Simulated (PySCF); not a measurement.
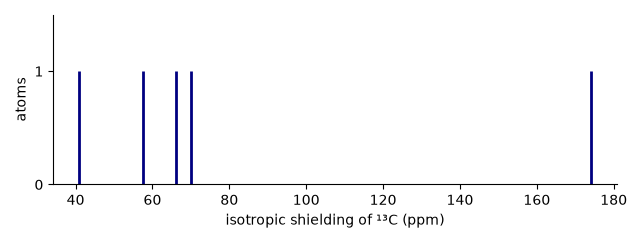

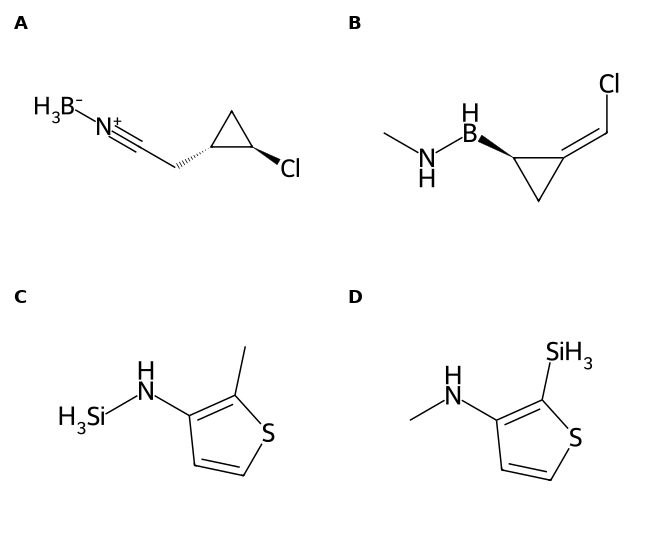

The sticks are computed shieldings of one of the molecules, for one fixed geometry (GFN2-xTB) with near-equal lines merged to their mean. Low shielding means a high chemical shift. Method: GIAO PBE0/pcSseg-1 NMR shielding, non-relativistic, gas phase (PySCF 2.14.0).

Which molecule gives this pattern?

C, `Cc1sccc1N[SiH3]`. Its 5 C atoms give lines at 40.8, 57.6, 66.2, 70.1, 174.1 ppm.

The geometry is semi-empirical. Around B, Si such bond lengths and angles can be off by a tenth of an ångström or more and by several degrees, and values that hang on the shape move with them.

Run times: 4 timed runs behind this (PBE0/pcSseg-1 NMR shielding; inputs of 17 atoms) took 28 to 43 s of wall time each, on one thread of Arm Neoverse V1. The hosts were shared with other jobs, which can slow a run.
